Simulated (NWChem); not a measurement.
# the pair CH3CuO···CH3FO, step by step

Wanted: the energy (singlet C2H6CuFO2, revPBE-D3(BJ)/def2-SVP), then the energy (singlet CH3CuO, revPBE-D3(BJ)/def2-SVP), then a single-point energy (singlet CH3FO, revPBE-D3(BJ)/def2-SVP), then a single-point energy (singlet CH3CuO, revPBE-D3(BJ)/def2-SVP), then the energy (singlet CH3FO, revPBE-D3(BJ)/def2-SVP) of C2H6CuFO2 and its partners. 

Program for the calculation: NWChem 7.3.0.

## (1) The system as given

C2H6CuFO2: 12 atoms, total charge 0, spin state singlet. The two molecules were placed rigidly side by side, at 1.3 times their contact distance; the pair isn't optimised.

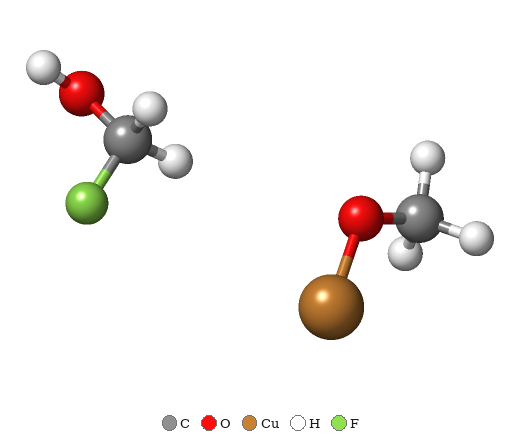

Viewed from a chosen angle; carbon grey, oxygen red, copper orange, hydrogen white, fluorine green.

## (2) A single-point energy at revPBE-D3(BJ)/def2-SVP (run 1)

run.nw reads:

```
start run
title "C2H6CuFO2 revPBE"
memory stack 880 mb heap 220 mb global 1100 mb
charge 0

geometry units angstroms noautosym nocenter noautoz
   C     0.442370   -0.179820    0.019720
   O    -0.432230    0.813680   -0.408980
   Cu   -2.176830    0.743280   -0.010580
   H     0.205670   -1.180120   -0.375880
   H     1.451570    0.072180   -0.339780
   H     0.509470   -0.269220    1.115520
   O    -1.588740    3.914040   -4.639720
   C    -2.121560    3.964430   -3.379010
   F    -3.500560    3.901150   -3.419490
   H    -1.779480    4.737710   -5.098190
   H    -1.872240    4.889620   -2.846390
   H    -1.763450    3.086800   -2.838800
end

basis "ao basis" spherical bse
   * library def2-SVP
end

dft
   xc revpbe cpbe96
   mult 1
   disp vdw 4
   grid fine
   convergence energy 1e-08
   maxiter 100
   mulliken
   print low
end

task dft energy
```

Launch:

```console
nwchem run.nw > run.out
```

The log of the run:

```text
[...]
 d= 0,ls=0.0,diis     1  -1969.5883358760 -2.32D+03  1.86D-01  3.11D+00     3.4
[...]
 d= 0,ls=0.5,diis    63  -1969.8964239248 -8.33D-09  8.36D-07  7.57D-08   161.2
         Total DFT energy =    -1969.896423931461
      One electron energy =    -3435.864664741106
           Coulomb energy =     1224.072298398519
    Exchange-Corr. energy =     -107.684646721714
 Nuclear repulsion energy =      349.595114385325
    Dispersion correction =       -0.014525252485
[...]
      Total Density - Mulliken Population Analysis
     ---------------------------------------------
    Atom       Charge   Shell Charges
 -----------   ------   -------------------------------------------------------
    1 C    6     5.80   1.98  0.91  0.09  2.07  0.69  0.06
    2 O    8     8.50   1.99  1.09  0.75  2.81  1.85  0.01
    3 Cu  29    28.67   2.00  2.00  2.00  0.78  0.00  6.00  6.00  0.18  7.82  1.90  0.00
    4 H    1     1.01   0.76  0.23  0.02
    5 H    1     1.00   0.76  0.22  0.02
    6 H    1     1.02   0.76  0.23  0.02
    7 O    8     8.25   1.99  1.09  0.64  2.88  1.64  0.01
    8 C    6     5.67   1.99  0.93  0.09  2.00  0.57  0.10
    9 F    9     9.26   1.99  1.13  0.79  3.34  2.00  0.01
   10 H    1     0.84   0.70  0.07  0.07
[...]
```

Wall time 2.7 min (1 thread of Intel Xeon Platinum 8488C (Sapphire Rapids), shared host); peak memory 0.13 GiB.

## (3) CH3CuO: the energy at revPBE-D3(BJ)/def2-SVP (run 2)

a.nw reads:

```
start a
title "CH3CuO"
memory stack 880 mb heap 220 mb global 1100 mb
charge 0

geometry noautosym nocenter noautoz
C        0.442370      -0.179820       0.019720
O       -0.432230       0.813680      -0.408980
Cu      -2.176830       0.743280      -0.010580
H        0.205670      -1.180120      -0.375880
H        1.451570       0.072180      -0.339780
H        0.509470      -0.269220       1.115520
end

basis "ao basis" spherical bse
* library def2-SVP
end

dft
xc revpbe cpbe96
disp vdw 4
grid fine
convergence energy 1e-08
maxiter 100
mulliken
print low
end

task dft energy
```

Launch:

```console
nwchem a.nw > a.out
```

The log of the run:

```text
[...]
 d= 0,ls=0.0,diis     1  -1754.9355545151 -1.90D+03  3.14D-01  2.33D+00     1.4
[...]
 d= 0,ls=0.5,diis    94  -1755.1569284158 -7.87D-09  1.06D-06  1.61D-07    96.8
         Total DFT energy =    -1755.156928421987
      One electron energy =    -2741.503588392974
           Coulomb energy =      918.757245075893
    Exchange-Corr. energy =      -82.141722271712
 Nuclear repulsion energy =      149.738889773828
    Dispersion correction =       -0.007752607023
[...]
      Total Density - Mulliken Population Analysis
     ---------------------------------------------
    Atom       Charge   Shell Charges
 -----------   ------   -------------------------------------------------------
    1 C    6     5.80   1.98  0.91  0.09  2.07  0.69  0.06
    2 O    8     8.50   1.99  1.09  0.75  2.81  1.85  0.01
    3 Cu  29    28.68   2.00  2.00  2.00  0.78  0.00  6.00  6.00  0.18  7.82  1.90  0.00
    4 H    1     1.02   0.76  0.23  0.02
    5 H    1     1.00   0.76  0.22  0.02
    6 H    1     1.02   0.76  0.23  0.02
[...]
```

It took 99 s on 1 thread of Intel Xeon Platinum 8488C (Sapphire Rapids), shared host; peak memory 0.12 GiB.

## (4) CH3FO: the energy at revPBE-D3(BJ)/def2-SVP (run 3)

geom.nw reads:

```
start geom
memory total 2200 mb
geometry noautosym nocenter noautoz
 O     -1.588740     3.914040    -4.639720
 C     -2.121560     3.964430    -3.379010
 F     -3.500560     3.901150    -3.419490
 H     -1.779480     4.737710    -5.098190
 H     -1.872240     4.889620    -2.846390
 H     -1.763450     3.086800    -2.838800
end
basis "ao basis" spherical bse
 * library def2-SVP
end
dft
 xc revpbe cpbe96
 disp vdw 4
 grid fine
 convergence energy 1e-08
 iterations 100
 mulliken
 noprint "final vectors analysis"
end
task dft energy
```

Launch:

```console
nwchem geom.nw > geom.out
```

The log of the run:

```text
[...]
          Wavefunction type:  closed shell.
          No. of atoms     :     6
          No. of electrons :    26
[...]
          Charge           :     0
          Spin multiplicity:     1
[...]
          AO basis - number of functions:    57
[...]
              XC Information
              --------------
                        RevPBE Exchange Functional  1.000
            Perdew 1991 LDA Correlation Functional  1.000 local
           PerdewBurkeErnz. Correlation Functional  1.000 non-local
[...]
 d= 0,ls=0.0,diis     1   -214.6493750526 -2.94D+02  2.27D-02  7.77D-01     0.6
[...]
 d= 0,ls=0.0,diis    10   -214.7362269952 -7.43D-09  6.33D-07  2.82D-09     4.4
         Total DFT energy =     -214.736226995211
      One electron energy =     -453.507294134749
           Coulomb energy =      184.878907646890
    Exchange-Corr. energy =      -25.542511191475
 Nuclear repulsion energy =       79.440456382728
    Dispersion correction =       -0.005785698604
[...]
      Total Density - Mulliken Population Analysis
     ---------------------------------------------
    Atom       Charge   Shell Charges
 -----------   ------   -------------------------------------------------------
    1 O    8     8.25   1.99  1.09  0.64  2.88  1.64  0.01
    2 C    6     5.66   1.99  0.93  0.08  2.00  0.56  0.10
    3 F    9     9.25   1.99  1.14  0.79  3.34  1.99  0.01
    4 H    1     0.84   0.70  0.07  0.07
    5 H    1     1.01   0.78  0.21  0.02
    6 H    1     0.99   0.77  0.20  0.02
[...]
```

Run time: 5.1 s. Hardware: 1 thread of Intel Xeon Platinum 8488C (Sapphire Rapids), shared host; peak memory 0.12 GiB.

## (5) CH3CuO among ghost functions: the energy at revPBE-D3(BJ)/def2-SVP (with ghost functions) (run 4)

job.nw reads:

```
START job
TITLE "CH3CuO revPBE"
memory 2200 mb
GEOMETRY units angstroms noautosym nocenter noautoz
C      0.442370    -0.179820     0.019720
O     -0.432230     0.813680    -0.408980
Cu    -2.176830     0.743280    -0.010580
H      0.205670    -1.180120    -0.375880
H      1.451570     0.072180    -0.339780
H      0.509470    -0.269220     1.115520
bqO     -1.588740     3.914040    -4.639720
bqC     -2.121560     3.964430    -3.379010
bqF     -3.500560     3.901150    -3.419490
bqH     -1.779480     4.737710    -5.098190
bqH     -1.872240     4.889620    -2.846390
bqH     -1.763450     3.086800    -2.838800
END
BASIS spherical bse
C library def2-SVP
O library def2-SVP
Cu library def2-SVP
H library def2-SVP
bqO library O def2-SVP
bqC library C def2-SVP
bqF library F def2-SVP
bqH library H def2-SVP
END
DFT
xc revpbe cpbe96
disp vdw 4
grid fine
convergence energy 1e-08
iterations 100
mulliken
print low
END
TASK dft
```

Launch:

```console
nwchem job.nw > job.out
```

The log of the run:

```text
[...]
 d= 0,ls=0.0,diis     1  -1754.9363120554 -1.90D+03  1.71D-01  2.33D+00     3.1
[...]
 d= 0,ls=0.5,diis    87  -1755.1578698754 -9.22D-09  9.60D-07  2.71D-08   216.7
         Total DFT energy =    -1755.157869883179
      One electron energy =    -2741.474277072365
           Coulomb energy =      918.725097065200
    Exchange-Corr. energy =      -82.139827042819
 Nuclear repulsion energy =      149.738889773828
    Dispersion correction =       -0.007752607023
[...]
      Total Density - Mulliken Population Analysis
     ---------------------------------------------
    Atom       Charge   Shell Charges
 -----------   ------   -------------------------------------------------------
    1 C    6     5.80   1.98  0.91  0.09  2.07  0.69  0.06
    2 O    8     8.50   1.99  1.09  0.75  2.81  1.85  0.01
    3 Cu  29    28.67   2.00  2.00  2.00  0.78  0.00  6.00  6.00  0.18  7.82  1.90  0.00
    4 H    1     1.02   0.76  0.23  0.02
    5 H    1     1.00   0.76  0.22  0.02
    6 H    1     1.02   0.76  0.23  0.02
    7 X    0     0.00  -0.00 -0.00  0.00 -0.00  0.00 -0.00
    8 X    0    -0.00  -0.00  0.00 -0.00 -0.00 -0.00 -0.00
    9 X    0    -0.00  -0.00  0.00 -0.00 -0.00 -0.00 -0.00
   10 X    0     0.00  -0.00  0.00 -0.00
[...]
```

Run time: 3.7 min. Hardware: 1 thread of Intel Xeon Platinum 8488C (Sapphire Rapids), shared host; peak memory 0.13 GiB.

## (6) CH3FO among ghost functions: a single-point energy at revPBE-D3(BJ)/def2-SVP (with ghost functions) (run 5)

ch3fo.nw reads:

```
start ch3fo
title "CH3FO"
memory stack 880 mb heap 220 mb global 1100 mb
charge 0

geometry units angstroms noautosym nocenter noautoz
O    -1.588740    3.914040   -4.639720
C    -2.121560    3.964430   -3.379010
F    -3.500560    3.901150   -3.419490
H    -1.779480    4.737710   -5.098190
H    -1.872240    4.889620   -2.846390
H    -1.763450    3.086800   -2.838800
bqC      0.442370    -0.179820     0.019720
bqO     -0.432230     0.813680    -0.408980
bqCu    -2.176830     0.743280    -0.010580
bqH      0.205670    -1.180120    -0.375880
bqH      1.451570     0.072180    -0.339780
bqH      0.509470    -0.269220     1.115520
end

basis spherical bse
O library def2-SVP
C library def2-SVP
F library def2-SVP
H library def2-SVP
bqC library C def2-SVP
bqO library O def2-SVP
bqCu library Cu def2-SVP
bqH library H def2-SVP
end

dft
xc revpbe cpbe96
disp vdw 4
grid fine
convergence energy 1e-08
iterations 100
mulliken
print low
end

task dft energy
```

Launch:

```console
nwchem ch3fo.nw > ch3fo.out
```

The log of the run:

```text
[...]
 d= 0,ls=0.0,diis     1   -214.6494898567 -2.94D+02  9.92D-03  7.77D-01     2.3
[...]
 d= 0,ls=0.0,diis    10   -214.7363775622 -7.45D-09  2.78D-07  2.85D-09    20.6
         Total DFT energy =     -214.736377562209
      One electron energy =     -453.503193045212
           Coulomb energy =      184.874232131016
    Exchange-Corr. energy =      -25.542087332136
 Nuclear repulsion energy =       79.440456382728
    Dispersion correction =       -0.005785698604
[...]
      Total Density - Mulliken Population Analysis
     ---------------------------------------------
    Atom       Charge   Shell Charges
 -----------   ------   -------------------------------------------------------
    1 O    8     8.25   1.99  1.09  0.64  2.88  1.64  0.01
    2 C    6     5.66   1.99  0.93  0.08  2.00  0.56  0.10
    3 F    9     9.25   1.99  1.14  0.79  3.34  1.99  0.01
    4 H    1     0.84   0.70  0.07  0.07
    5 H    1     1.01   0.78  0.21  0.02
    6 H    1     0.99   0.77  0.19  0.02
    7 X    0     0.00  -0.00 -0.00  0.00 -0.00  0.00 -0.00
    8 X    0     0.00  -0.00  0.00 -0.00 -0.00  0.00 -0.00
    9 X    0     0.00  -0.00 -0.00 -0.00 -0.00  0.00  0.00 -0.00  0.00 -0.00  0.00 -0.00
   10 X    0    -0.00  -0.00 -0.00 -0.00
[...]
```

Wall time 21 s (1 thread of Intel Xeon Platinum 8488C (Sapphire Rapids), shared host); peak memory 0.13 GiB.

## (7) Outcome

| quantity | value |
| --- | --- |
| run 1, revPBE-D3(BJ)/def2-SVP: total energy | -1969.89642 Eh |
| run 1, revPBE-D3(BJ)/def2-SVP: dispersion energy | -38.14 kJ/mol |
| CH3CuO: total energy | -1755.15693 Eh |
| CH3CuO: dispersion energy | -20.35 kJ/mol |
| CH3FO: total energy | -214.73623 Eh |
| CH3FO: dipole moment | 1.70 D |
| CH3FO: dispersion energy | -15.19 kJ/mol |
| CH3CuO among ghost functions: total energy | -1755.15787 Eh |
| CH3CuO among ghost functions: dispersion energy | -20.35 kJ/mol |
| CH3FO among ghost functions: total energy | -214.73638 Eh |
| CH3FO among ghost functions: dispersion energy | -15.19 kJ/mol |
| interaction energy of the rigid parts CH3CuO and CH3FO (parts in their own basis; closest atoms 3.58 Å apart) | -0.089 eV |
| interaction energy of the rigid parts CH3CuO and CH3FO (parts in the whole basis, counterpoise; closest atoms 3.58 Å apart) | -0.059 eV |

The interaction energy of the rigid parts CH3CuO and CH3FO (parts in their own basis; closest atoms 3.58 Å apart) is −0.09 eV (−8.6 kJ/mol): the parts attract. Without counterpoise this holds the superposition error of the basis. The interaction energy of the rigid parts CH3CuO and CH3FO (parts in the whole basis, counterpoise; closest atoms 3.58 Å apart) is −0.06 eV (−1.4 kcal/mol): the parts attract. The basis-set superposition error is 2.9 kJ/mol. Mulliken charges (CH3CuO) run from -0.50 on O2 to +0.32 on Cu3; they depend strongly on the basis. Mulliken charges (CH3FO) run from -0.25 on O1 to +0.34 on C2.
